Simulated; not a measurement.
**YLu: what a guessed cell relaxes into**

Where does this trial cell of YLu go when cell and atoms are let free?

Computed with an electronic-structure code (DFT PBE, scalar-relativistic, plane waves, PAW, unless a step's input says otherwise).

## Step 1: The structure to begin with

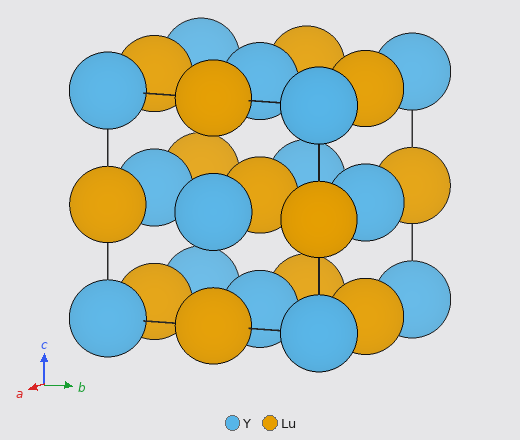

Start, viewed slightly off an axis; yttrium blue, lutetium amber. Atoms on the faces are drawn again on the opposite ones. The cell drawn here is the conventional one.

Coordinates:

```
Y Lu
1.0
     0.00000    2.72101    2.72101
     2.72101    0.00000    2.72101
     2.72101    2.72101    0.00000
Y Lu
1 1
Direct
  0.00000 0.00000 0.00000
  0.50000 0.50000 0.50000
```

A structure generator made this guess: species swapped into a database cell of YN (Fm-3m, No. 225), with Lu on the N sites. The dimensions are guesses.

## Step 2: Probe: one point on a coarse mesh

Input file input.yaml:

```yaml
crystal:
  lattice:
    - [0.0, 2.72101036, 2.72101036]
    - [2.72101036, 0.0, 2.72101036]
    - [2.72101036, 2.72101036, 0.0]
  atoms:
    - { symbol: "Y", position: [0.0, 0.0, 0.0] }
    - { symbol: Lu, position: [0.5, 0.5, 0.5] }
basis:
  ecutwfc: 420
kpoints:
  mp_grid: { grid: [6, 6, 6] }
hamiltonian:
  xc: pbe
scf:
  occupations: { method: gaussian, width: 0.1 }
  lower_state_search: "off"
output:
  forces: true
  stress: true
  eigenvalues: true
```

Run with:

```sh
dft run input.yaml --threads 1 --pin off --max-ram 2048MiB --backend cpu --events-out ev --progress --plain --runs-dir out
```

The program printed (excerpt; [...] marks lines left out):

```text
Warning: RAYON_NUM_THREADS=1 ignored (pool sized by the plan → 1); use --threads N
[...]
Pseudopotentials: kind: paw
Pseudopotential: Y, paw, valence charge 11, recommended cutoff 420 eV (normal), Y.paw
Pseudopotential: Lu, paw, valence charge 25, recommended cutoff 420 eV (normal), Lu.paw
Functional definition: PBE
[...]
Crystal: 2 atoms, lattice volume = 40.292 Å³
Basis set: ecut = 420 eV, 749 PW (Γ), exchange–correlation on 54×54×54 points (8 copies of the dense FFT grid, shifted against one another)
Bands: 22, of which v1, the nominal top of the filled ones, is band 18 counted from 1 (17 counted from 0)
Symmetry: 48 space group operations
Space group: Fm-3m (ITA 225), of the structure as read, at distance tolerance 3.4e-5 Å
k-points: 16 of 216
[...]
SCF iter   1: F=—  HF=-18577.548777 eV  |F-HF|=—  |Δ(HF+E_count)|=         —  Δρ=8.70e-3  dr2=1.74e-2  ethr=1.77e-3  ⟨swp⟩=5.4  Hψ=1878  notcnv=0
[...]
SCF iter   8: F=-18577.546661 eV  HF=-18577.546661 eV  |F-HF|=8.84e-9  |Δ(HF+E_count)|=   5.79e-8  Δρ=8.16e-6  dr2=2.31e-8  ethr=2.78e-10  ⟨swp⟩=9.2  Hψ=2359  notcnv=0
[...]
SCF converged after 8 iterations
Free energy (F): -18577.546661 eV
[...]
E sigma→0 (E₀):  -18577.537937 eV
Entropy (-TS):   -0.017448 eV (-8.724 meV/atom)
Fermi energy:    18.484216 eV
[...]
--- Forces (eV/Å), atoms counted from 1 ---
  atom   1  Y     -0.00000000    -0.00000000     0.00000000
  atom   2  Lu     0.00000000    -0.00000000    -0.00000000
[...]
--- Stress (GPa, compression-positive) ---
       34.694248       0.000000      -0.000000
       -0.000000      34.694248       0.000000
       -0.000000       0.000000      34.694248
  P = ⅓ Tr σ = 34.6942 GPa (346.942 kbar)
--- Band table (eV; the first three rows and the last of 16) ---
  k-point 0: bands = ["-37.7219", "-23.4081", "-8.6277", "-8.6277", "-8.6277", "-3.3890", "-3.3890", "-3.3890", "12.7148", "13.3691", "13.3976", "13.3976", "13.3976", "13.4192", "13.4192", "13.4192", "16.5639", "16.5639", "16.5639", "16.8562", "16.8562", "24.5554"]
[...]
```

Wall time 1.4 s (1 thread of Arm Neoverse V2, shared host); peak memory 0.3 GiB.

The probe gives pressure 34.7 GPa, largest force 0.00 eV/Å, gap on this mesh none (metal). A cheap, loose relaxation comes first.

## Step 3: Coarse relaxation

input.yaml: that of step 2 with these lines changed.

```diff
@@ -21 +21,6 @@
   eigenvalues: true
+relax:
+  adjacent_minimum: "off"
+  f_tol: 0.04
+  max_steps: 70
+  cell: { stress_tol: 0.4 }
```

Run with:

```sh
dft run input.yaml --threads 1 --pin off --max-ram 2048MiB --backend cpu --events-out ev --progress --plain --runs-dir out
```

The program printed:

```text
Warning: RAYON_NUM_THREADS=1 ignored (pool sized by the plan → 1); use --threads N
Engine: dft, aarch64-unknown-linux-gnu
Pseudopotentials: kind: paw
Pseudopotential: Y, paw, valence charge 11, recommended cutoff 420 eV (normal), Y.paw
Pseudopotential: Lu, paw, valence charge 25, recommended cutoff 420 eV (normal), Lu.paw
Functional definition: PBE
  parameter kappa = 0.804
  parameter beta = 0.06672455060314922
  exchange = pbe_x(kappa = kappa, mu = beta*pi^2/3)
  correlation = pbe_c(beta = beta)
Crystal: 2 atoms, lattice volume = 40.292 Å³
Basis set: ecut = 420 eV, 749 PW (Γ), exchange–correlation on 54×54×54 points (8 copies of the dense FFT grid, shifted against one another)
Bands: 22, of which v1, the nominal top of the filled ones, is band 18 counted from 1 (17 counted from 0)
Symmetry: 48 space group operations
Space group: Fm-3m (ITA 225), of the structure as read, at distance tolerance 3.4e-5 Å
k-points: 16 of 216
Non-local potential: Y, projectors of the file, l = 0: 3, l = 1: 2, l = 2: 2, l = 3: 1
Non-local potential: Lu, projectors of the file, l = 0: 3, l = 1: 2, l = 2: 2, l = 3: 3
PAW form: soft (Blöchl's): semilocal exchange-correlation on the pseudo side does not see the compensation charge
PAW one-centre angular grid: Y, 590 points (default); XC on 64 Gauss nodes
PAW one-centre angular grid: Lu, 590 points (default); XC on 64 Gauss nodes
Initial density: superposition of atomic densities (neutral atoms: chi_scale 0, normalization atom), corrected by the library's trained network
Initial wavefunctions: pseudopotential atomic-orbital guess
Functional: x = pbe(κ = 0.804, μ = 0.2195149727645171), c = pbe(β = 0.06672455060314922)
SCF iter   1: F=—  HF=-18577.548777 eV  |F-HF|=—  |Δ(HF+E_count)|=         —  Δρ=8.70e-3  dr2=1.74e-2  ethr=1.77e-3  ⟨swp⟩=5.4  Hψ=1878  notcnv=0
preconditioner: auto → Kerker (q_TF=auto, 2.678 Å⁻¹)  [metal: Δε(μ)=0.031 eV  Ē_g=13.744 eV  σ=0.100 eV  W_gap=0.17  n_scr=14 (ndim 8)  ℏωp=33.1 eV  f_vac=0.000  D(μ)=3.41/eV (n_scr^D=50)]
SCF iter   2: F=—  HF=-18577.545635 eV  |F-HF|=—  |Δ(HF+E_count)|=   3.14e-3  Δρ=5.43e-3  dr2=6.37e-3  ethr=4.83e-5  ⟨swp⟩=2.1  Hψ=790  notcnv=0
SCF iter   3: F=—  HF=-18577.549363 eV  |F-HF|=—  |Δ(HF+E_count)|=   3.73e-3  Δρ=2.61e-3  dr2=1.99e-3  ethr=1.77e-5  ⟨swp⟩=2.9  Hψ=712  notcnv=0
SCF iter   4: F=—  HF=-18577.546641 eV  |F-HF|=—  |Δ(HF+E_count)|=   2.72e-3  Δρ=9.98e-4  dr2=2.53e-4  ethr=5.53e-6  ⟨swp⟩=3.1  Hψ=803  notcnv=0
SCF iter   5: F=—  HF=-18577.546674 eV  |F-HF|=—  |Δ(HF+E_count)|=   3.25e-5  Δρ=3.79e-4  dr2=4.91e-5  ethr=7.03e-7  ⟨swp⟩=2.0  Hψ=705  notcnv=0
SCF iter   6: F=—  HF=-18577.546660 eV  |F-HF|=—  |Δ(HF+E_count)|=   1.41e-5  Δρ=1.36e-4  dr2=2.86e-6  ethr=1.37e-7  ⟨swp⟩=2.0  Hψ=632  notcnv=0
SCF iter   7: F=—  HF=-18577.546661 eV  |F-HF|=—  |Δ(HF+E_count)|=   1.30e-6  Δρ=4.77e-5  dr2=5.14e-7  ethr=7.94e-9  ⟨swp⟩=2.9  Hψ=674  notcnv=0
SCF iter   8: F=-18577.546661 eV  HF=-18577.546661 eV  |F-HF|=8.84e-9  |Δ(HF+E_count)|=   5.79e-8  Δρ=8.16e-6  dr2=2.31e-8  ethr=2.78e-10  ⟨swp⟩=9.2  Hψ=2359  notcnv=0
SCF 1 converged in 8 iterations: F = -18577.546661 eV  dr2 = 2.31e-8
relax step   1: F+E_penalty+E_count = -18577.54666105 eV  Δ(F+E_penalty+E_count) = +0.000e0 eV  max|allowed force component| = 3.800e-29 eV/Å  Δτ_max = 0.0000 Å  P = +34.694 GPa  Ω = 40.292 Å³  (8 SCF iters, dr2 threshold 1.00e-7 eV, accepted)
Crystal: 2 atoms, lattice volume = 46.477 Å³
Basis set: ecut = 420 eV, 893 PW (Γ), exchange–correlation on 54×54×54 points (8 copies of the dense FFT grid, shifted against one another)
Initial density: handed on by an earlier stage of this run
Initial wavefunctions: those handed on with the density
iter 1 solved again at ethr=9.90e-5 eV; its pass at ethr=3.10e-3 eV (dr2=3.56e-2 eV) is discarded
SCF iter   1: F=—  HF=-18578.557320 eV  |F-HF|=—  |Δ(HF+E_count)|=         —  Δρ=9.53e-3  dr2=3.63e-2  ethr=9.90e-5  ⟨swp⟩=2.2  Hψ=3225  notcnv=0
preconditioner: auto → Kerker (q_TF=auto, 2.615 Å⁻¹)  [metal: Δε(μ)=0.061 eV  Ē_g=13.768 eV  σ=0.100 eV  W_gap=0.33  n_scr=14 (ndim 8)  ℏωp=30.8 eV  f_vac=0.000  D(μ)=3.99/eV (n_scr^D=58)]
SCF iter   2: F=—  HF=-18578.548480 eV  |F-HF|=—  |Δ(HF+E_count)|=   8.84e-3  Δρ=2.95e-3  dr2=2.92e-3  ethr=9.90e-5  ⟨swp⟩=3.2  Hψ=920  notcnv=0
SCF iter   3: F=—  HF=-18578.544247 eV  |F-HF|=—  |Δ(HF+E_count)|=   4.23e-3  Δρ=3.19e-3  dr2=4.44e-3  ethr=8.11e-6  ⟨swp⟩=3.3  Hψ=1023  notcnv=0  defer=1
SCF iter   4: F=—  HF=-18578.543080 eV  |F-HF|=—  |Δ(HF+E_count)|=   1.17e-3  Δρ=1.26e-3  dr2=7.13e-4  ethr=8.11e-6  ⟨swp⟩=2.8  Hψ=770  notcnv=0  defer=1
SCF iter   5: F=—  HF=-18578.543010 eV  |F-HF|=—  |Δ(HF+E_count)|=   7.07e-5  Δρ=4.51e-4  dr2=8.38e-5  ethr=1.98e-6  ⟨swp⟩=3.2  Hψ=886  notcnv=0  defer=1
SCF iter   6: F=—  HF=-18578.542980 eV  |F-HF|=—  |Δ(HF+E_count)|=   2.93e-5  Δρ=5.20e-5  dr2=1.12e-6  ethr=2.33e-7  ⟨swp⟩=3.2  Hψ=862  notcnv=0  defer=1
SCF iter   7: F=-18578.542980 eV  HF=-18578.542980 eV  |F-HF|=2.73e-8  |Δ(HF+E_count)|=   2.34e-7  Δρ=1.20e-5  dr2=7.07e-8  ethr=5.56e-10  ⟨swp⟩=11.1  Hψ=2556  notcnv=0
SCF 2 converged in 7 iterations: F = -18578.542980 eV  dr2 = 7.07e-8
relax step   2: F+E_penalty+E_count = -18578.54298018 eV  Δ(F+E_penalty+E_count) = -9.963e-1 eV  max|allowed force component| = 2.265e-29 eV/Å  Δτ_max = 0.0000 Å  P = +18.883 GPa  Ω = 46.477 Å³  energy of the carried Pulay correction = -1.417e-3 eV  (7 SCF iters, dr2 threshold 2.00e-7 eV, accepted)
Crystal: 2 atoms, lattice volume = 53.264 Å³
Basis set: ecut = 420 eV, 1037 PW (Γ), exchange–correlation on 54×54×54 points (8 copies of the dense FFT grid, shifted against one another)
iter 1 solved again at ethr=7.09e-5 eV; its pass at ethr=3.10e-3 eV (dr2=2.55e-2 eV) is discarded
SCF iter   1: F=—  HF=-18579.128668 eV  |F-HF|=—  |Δ(HF+E_count)|=         —  Δρ=7.50e-3  dr2=2.41e-2  ethr=7.09e-5  ⟨swp⟩=3.1  Hψ=3187  notcnv=0
preconditioner: auto → Kerker (q_TF=auto, 2.556 Å⁻¹)  [metal: Δε(μ)=0.023 eV  Ē_g=13.548 eV  σ=0.100 eV  W_gap=0.13  n_scr=14 (ndim 8)  ℏωp=28.8 eV  f_vac=0.000  D(μ)=4.66/eV (n_scr^D=58)]
SCF iter   2: F=—  HF=-18579.123910 eV  |F-HF|=—  |Δ(HF+E_count)|=   4.76e-3  Δρ=2.92e-3  dr2=3.29e-3  ethr=6.70e-5  ⟨swp⟩=3.0  Hψ=803  notcnv=0
SCF iter   3: F=—  HF=-18579.121744 eV  |F-HF|=—  |Δ(HF+E_count)|=   2.17e-3  Δρ=2.64e-3  dr2=3.26e-3  ethr=9.13e-6  ⟨swp⟩=3.0  Hψ=954  notcnv=0
SCF iter   4: F=—  HF=-18579.121131 eV  |F-HF|=—  |Δ(HF+E_count)|=   6.12e-4  Δρ=8.26e-4  dr2=3.71e-4  ethr=9.06e-6  ⟨swp⟩=2.8  Hψ=721  notcnv=0
SCF iter   5: F=—  HF=-18579.121135 eV  |F-HF|=—  |Δ(HF+E_count)|=   3.45e-6  Δρ=3.36e-4  dr2=4.62e-5  ethr=1.03e-6  ⟨swp⟩=2.8  Hψ=782  notcnv=0
SCF iter   6: F=—  HF=-18579.121123 eV  |F-HF|=—  |Δ(HF+E_count)|=   1.20e-5  Δρ=4.63e-5  dr2=1.68e-6  ethr=1.28e-7  ⟨swp⟩=3.2  Hψ=867  notcnv=0
SCF iter   7: F=-18579.121122 eV  HF=-18579.121122 eV  |F-HF|=1.00e-7  |Δ(HF+E_count)|=   7.45e-7  Δρ=1.12e-5  dr2=1.06e-7  ethr=5.56e-10  ⟨swp⟩=7.9  Hψ=2813  notcnv=0
SCF 3 converged in 7 iterations: F = -18579.121122 eV  dr2 = 1.06e-7
relax step   3: F+E_penalty+E_count = -18579.12112205 eV  Δ(F+E_penalty+E_count) = -5.781e-1 eV  max|allowed force component| = 1.842e-29 eV/Å  Δτ_max = 0.0000 Å  P = +9.229 GPa  Ω = 53.264 Å³  energy of the carried Pulay correction = -2.759e-3 eV  (7 SCF iters, dr2 threshold 2.00e-7 eV, accepted)
[... 12 lines left out ...]
relax step   4: F+E_penalty+E_count = -18579.38704718 eV  Δ(F+E_penalty+E_count) = -2.659e-1 eV  max|allowed force component| = 3.132e-29 eV/Å  Δτ_max = 0.0000 Å  P = +3.173 GPa  Ω = 60.514 Å³  energy of the carried Pulay correction = -3.996e-3 eV  (7 SCF iters, dr2 threshold 2.00e-7 eV, accepted)
[... 11 lines left out ...]
relax step   5: F+E_penalty+E_count = -18579.43363708 eV  Δ(F+E_penalty+E_count) = -4.659e-2 eV  max|allowed force component| = 1.930e-28 eV/Å  Δτ_max = 0.0000 Å  P = +0.090 GPa  Ω = 65.152 Å³  energy of the carried Pulay correction = -4.701e-3 eV  (7 SCF iters, dr2 threshold 2.00e-7 eV, accepted)
[... 12 lines left out ...]
relax step   6: F+E_penalty+E_count = -18579.46274613 eV  Δ(F+E_penalty+E_count) = -2.911e-2 eV  max|allowed force component| = 3.113e-28 eV/Å  Δτ_max = 0.0000 Å  P = +0.995 GPa  Ω = 65.152 Å³  stress off target by 9.95e-1 GPa  SCF on the basis re-selected at this cell (its energy is not comparable with the rows above)  (7 SCF iters)
[... 12 lines left out ...]
relax step   7: F+E_penalty+E_count = -18579.46867937 eV  Δ(F+E_penalty+E_count) = -5.933e-3 eV  max|allowed force component| = 3.576e-29 eV/Å  Δτ_max = 0.0000 Å  P = +0.227 GPa  Ω = 66.778 Å³  energy of the carried Pulay correction = -2.058e-4 eV  (6 SCF iters, dr2 threshold 2.00e-7 eV, accepted)
iter 1 solved again at ethr=1.11e-7 eV; its pass at ethr=3.10e-3 eV (dr2=3.98e-5 eV) is discarded
SCF iter   1: F=—  HF=-18579.468867 eV  |F-HF|=—  |Δ(HF+E_count)|=         —  Δρ=7.15e-5  dr2=1.25e-7  ethr=1.11e-7  ⟨swp⟩=4.3  Hψ=3101  notcnv=0
preconditioner: auto → Kerker (q_TF=auto, 2.461 Å⁻¹)  [metal: Δε(μ)=0.056 eV  Ē_g=9.796 eV  σ=0.100 eV  W_gap=0.30  n_scr=14 (ndim 8)  ℏωp=23.2 eV  f_vac=0.000  D(μ)=4.51/eV (n_scr^D=58)]
SCF iter   2: F=—  HF=-18579.468880 eV  |F-HF|=—  |Δ(HF+E_count)|=   1.33e-5  Δρ=3.77e-5  dr2=7.62e-8  ethr=3.48e-10  ⟨swp⟩=3.1  Hψ=896  notcnv=0
SCF iter   3: F=—  HF=-18579.468883 eV  |F-HF|=—  |Δ(HF+E_count)|=   3.08e-6  Δρ=1.92e-5  dr2=1.13e-8  ethr=2.12e-10  ⟨swp⟩=2.0  Hψ=621  notcnv=0
SCF iter   4: F=—  HF=-18579.468885 eV  |F-HF|=—  |Δ(HF+E_count)|=   1.12e-6  Δρ=1.62e-6  dr2=8.94e-10  ethr=3.56e-12  ⟨swp⟩=6.5  Hψ=2236  notcnv=0
SCF iter   5: F=-18579.468885 eV  HF=-18579.468885 eV  |F-HF|=1.59e-9  |Δ(HF+E_count)|=  9.06e-10  Δρ=1.26e-6  dr2=7.62e-10  ethr=2.48e-12  ⟨swp⟩=6.2  Hψ=1816  notcnv=0
SCF 8 converged in 5 iterations: F = -18579.468885 eV  dr2 = 7.62e-10
relax step   8: F+E_penalty+E_count = -18579.46888457 eV  Δ(F+E_penalty+E_count) = -2.052e-4 eV  max|allowed force component| = 3.721e-29 eV/Å  Δτ_max = 0.0000 Å  P = +0.228 GPa  Ω = 66.778 Å³  stress off target by 2.28e-1 GPa  SCF on the basis re-selected at this cell (its energy is not comparable with the rows above)  (5 SCF iters)
basis re-selected at this cell: Δ(F+E_penalty+E_count) = -2.052e-4 eV, ΔP = +0.001 GPa vs the last step (what re-selecting the basis moved, of the pressure what is left beyond the Pulay correction that the steps carried, after the strain that the cell walked since its last selection, with what the two solves' SCF thresholds leave and, on support functions, any second-order correction that the steps lacked; it is no measure of the basis error at this ecutwfc). This SCF's stress stands 2.28e-1 GPa from its target on what of the cell is left free (relax.cell.stress_tol is 4.00e-1 GPa) and its largest allowed force component is 3.72e-29 eV/Å (relax.f_tol is 4.00e-2 eV/Å): within both
SCF converged after 5 iterations
Free energy (F): -18579.468885 eV
Harris-Foulkes:  -18579.468885 eV  (|F-HF|=1.59e-9)
Internal energy: -18579.446343 eV  (E = F + TS)
E sigma→0 (E₀):  -18579.457614 eV
Entropy (-TS):   -0.022542 eV (-11.271 meV/atom)
Fermi energy:    10.436387 eV
--- Per-component energies (eV) ---
  E_band       = -209.559106
  E_kinetic    = 721.895118
  E_local      = -8289.147959  (includes V_loc(G=0)·N_el)
  E_nonlocal   = 628.593196
  E_hartree    = 3443.148625
  E_xc         = -389.723728
  E_vxc        = -455.014954  (∫ρ·V_xc dr)
  E_paw        = -10200.416881  (= ΣΔE_a)
  E_vpaw       = 297.815123  (= ΣTr[D̂ρ^β])
  E_aug_tail   = 0.000039  (compensation charges beyond the density's cutoff)
  E_ewald      = -4493.794752
  E_smearing   = -0.022542  (= −TS)
  E_closure    = 0.000000  (closes the sum)
  Σ components = -18579.468885   (vs F -18579.468885, Δ=0.00e0)
--- Forces (eV/Å), atoms counted from 1 ---
  atom   1  Y      0.00000000     0.00000000     0.00000000
  atom   2  Lu     0.00000000    -0.00000000     0.00000000
  max |Σ_I F_I| component: 7.70e-29 eV/Å
--- Stress (GPa, compression-positive) ---
        0.228172       0.000000       0.000000
        0.000000       0.228172       0.000000
        0.000000       0.000000       0.228172
  P = ⅓ Tr σ = 0.2282 GPa (2.282 kbar)
--- Band table (eV; the first three rows and the last of 16) ---
  k-point 0: bands = ["-46.2601", "-32.3488", "-16.9476", "-16.9476", "-16.9476", "-12.3511", "-12.3511", "-12.3511", "4.9732", "4.9732", "4.9732", "4.9841", "4.9886", "4.9886", "4.9886", "5.3524", "9.9097", "9.9097", "9.9314", "9.9314", "9.9314", "16.0865"]
  k-point 1: bands = ["-46.2599", "-32.3485", "-16.9505", "-16.9469", "-16.9469", "-12.3686", "-12.3582", "-12.3582", "4.9707", "4.9717", "4.9717", "4.9848", "4.9848", "4.9860", "4.9887", "5.7711", "9.7835", "10.1462", "10.1462", "10.2223", "10.2223", "15.3250"]
  k-point 2: bands = ["-46.2597", "-32.3479", "-16.9563", "-16.9454", "-16.9454", "-12.4033", "-12.3724", "-12.3724", "4.9659", "4.9687", "4.9687", "4.9779", "4.9779", "4.9890", "4.9903", "6.9240", "9.4146", "10.8005", "10.8005", "11.0203", "11.0203", "13.8080"]
  k-point 15: bands = ["-46.2594", "-32.3464", "-16.9780", "-16.9678", "-16.9520", "-12.3831", "-12.3714", "-12.3641", "4.9707", "4.9721", "4.9740", "4.9769", "4.9787", "4.9802", "4.9954", "8.6546", "8.9902", "9.8096", "10.1027", "11.1380", "12.6889", "13.4448"]
--- Relaxed structure (6 steps of the walk, 6 accepted, 2 SCFs on fresh bases) ---
  F+E_penalty+E_count = -18579.46888457 eV   max|allowed force component| = 3.721e-29 eV/Å   (the final SCF, on the basis selected at the relaxed cell)
  cell:  # Å, volume = 66.7781 Å³
    - [-2.046110331959635e-34, 3.2200893082306696, 3.2200893082306696]
    - [3.2200893082306696, 4.255431799347957e-34, 3.2200893082306696]
    - [3.2200893082306696, 3.2200893082306696, 1.5266212301683273e-33]
  atoms:
    - { symbol: Y, position: [-1.1059368175933786e-36, -2.5805192405425393e-36, -5.5296840869257624e-36] }
    - { symbol: Lu, position: [0.5, 0.5, 0.5] }
```

Run time: 13 s. Hardware: 1 thread of Arm Neoverse V2, shared host; peak memory 0.34 GiB.

Relaxation path:

```csv
step,E - E(step 1) (eV/cell),largest force component (eV/Å),pressure (GPa),volume (Å³)
1,0.0000,0.0000,34.69,40.29
2,-0.9963,0.0000,18.88,46.48
3,-1.5745,0.0000,9.23,53.26
4,-1.8404,0.0000,3.17,60.51
5,-1.8870,0.0000,0.09,65.15
6,-1.9161,0.0000,0.99,65.15
7,-1.9220,0.0000,0.23,66.78
8,-1.9222,0.0000,0.23,66.78
```

Step 1 is the start. Steps 6, 8 each repeat the geometry before them on a plane-wave basis chosen anew, so the energy can jump there without any move.

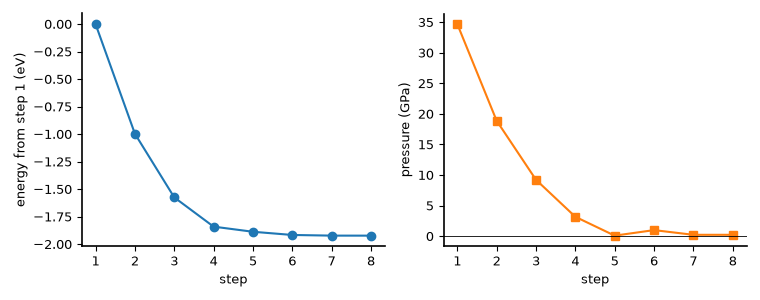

Energy and pressure along the relaxation.

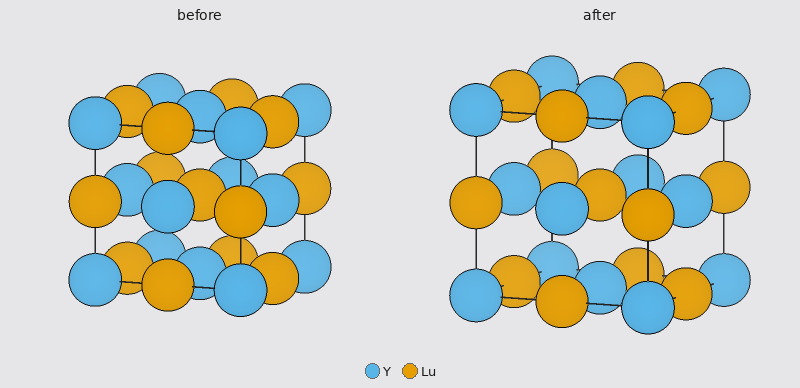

Before and after, at one scale.

Lengths and angles in the start's conventional setting:

|  | before | after | change |
| --- | --- | --- | --- |
| a (Å) | 5.442 | 6.440 | +18.3 % |
| b (Å) | 5.442 | 6.440 | +18.3 % |
| c (Å) | 5.442 | 6.440 | +18.3 % |
| volume (Å³/atom) | 20.15 | 33.39 | +65.7 % |
| shortest distance (Å) | 2.721 | 3.220 | +18.3 % |
| space group (0.01 Å) | Fm-3m | Fm-3m | same |

Forces and stress were held to the start's 48 operations: a distortion of lower symmetry was not tested.

(Continued in part 2 of 2.)
